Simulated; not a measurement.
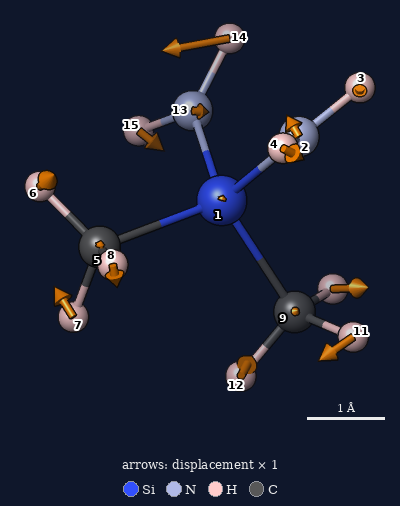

A relaxation of C$_{2}$H$_{10}$N$_{2}$Si. The starting structure is drawn; orange arrows show the displacements, at their true length. The two geometries are superimposed by the best rigid fit.

The picture is a ball-and-stick view, seen at a tilt.

The run prepares the start of a later molecular dynamics calculation, from a guessed geometry.

These are results of an electronic-structure code, RKS PBE-D4/STO-3G, not measurements.

The input:
```yaml
crystal:
  periodic: [false, false, false]
  atoms:
    - { symbol: Si, position_ang: [0.0, 0.0, 0.0] }
    - { symbol: "N", position_ang: [0.0, 0.0, 1.82] }
    - { symbol: H, position_ang: [-0.877, -0.2713, 2.35] }
    - { symbol: H, position_ang: [0.877, 0.2713, 2.35] }
    - { symbol: C, position_ang: [1.7634, 0.0, -0.6227] }
    - { symbol: H, position_ang: [2.1111, -1.0463, -0.7509] }
    - { symbol: H, position_ang: [1.8119, 0.5276, -1.5981] }
    - { symbol: H, position_ang: [2.4154, 0.5187, 0.1108] }
    - { symbol: C, position_ang: [-0.8808, 1.5259, -0.6227] }
    - { symbol: H, position_ang: [-1.9334, 1.2723, -0.8671] }
    - { symbol: H, position_ang: [-0.8624, 2.3106, 0.1622] }
    - { symbol: H, position_ang: [-0.3704, 1.9025, -1.5336] }
    - { symbol: "N", position_ang: [-0.8572, -1.4851, -0.6061] }
    - { symbol: H, position_ang: [-1.3922, -2.1014, 0.0704] }
    - { symbol: H, position_ang: [-0.8219, -1.7344, -1.6357] }
basis:
  gaussian: { orbitals: STO-3G }
hamiltonian:
  xc: pbe
  dispersion: d4
relax:
  f_tol: 0.02
  max_steps: 40
output:
  orbitals: {}
```

Command:
```bash
dft run input.yaml --threads 1 --pin off --max-ram 2048MiB --backend cpu --events-out ev --progress --plain --runs-dir out
```

Atoms of which element are displaced furthest, and by how much?

Answer. Hydrogen: up to 0.95 Å, against 0.35 Å for nitrogen.

What happened in the run?

Answer. The energy falls by 0.843 eV in 14 accepted moves (15 points after the start). Largest force component: 2.2 eV/Å at the start, 0.0041 eV/Å at the end. The line search rejected the trial step at point 9 of the run, counted from 0. The largest move after the best rigid fit is that of H14, 0.95 Å. Largest moves by element: H 0.95 Å, N 0.35 Å, C 0.10 Å, Si 0.08 Å. Near-neighbour distances that change, for instance: Si1–N13 1.819 → 1.793 Å, Si1–C5 1.870 → 1.890 Å, C5–H6 1.110 → 1.102 Å. Among the angles between lasting bonds that change: H3–N2–H4 120.0° → 102.1°, Si1–N2–H3 120.0° → 107.3°, Si1–N2–H4 120.0° → 107.8°. Among other motions, groups turn about Si1–C9 by about 35°, Si1–C5 by about 30°.

Limits of the set-up: STO-3G is a minimal basis, so the numbers are rough.

Run time: the PBE-D4/STO-3G relaxation behind this (15 atoms in its input) took 44 s on one thread of Intel Xeon Platinum 8488C (Sapphire Rapids), with a peak memory of 0.14 GiB. The host was shared with other jobs. The program was a development build.
